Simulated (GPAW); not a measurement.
# Eigenchannels: CN in line between two Na chains

The transmission of CN in line between two Na chains is taken apart here into eigenchannels, independent ways through the junction (PBE in GPAW, DZP basis). They are numbered by size at each energy, so that one number can stand for different waves at different energies. Both spins are treated alike.

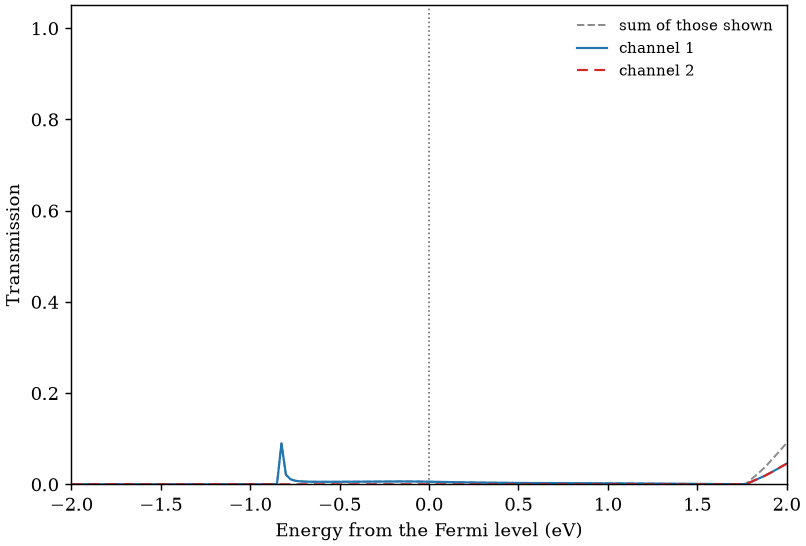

The leads are straight, evenly spaced chains, which a free chain of such atoms needn't be.

Values given without a source come from calculations.

The run (GPAW, transmission, PBE, LCAO, Na14CN, 16 atoms, k-mesh 1×1×2, basis dzp, transverse mesh 1×1) took 2.9 min on 1 thread of Arm Neoverse V1, shared host.
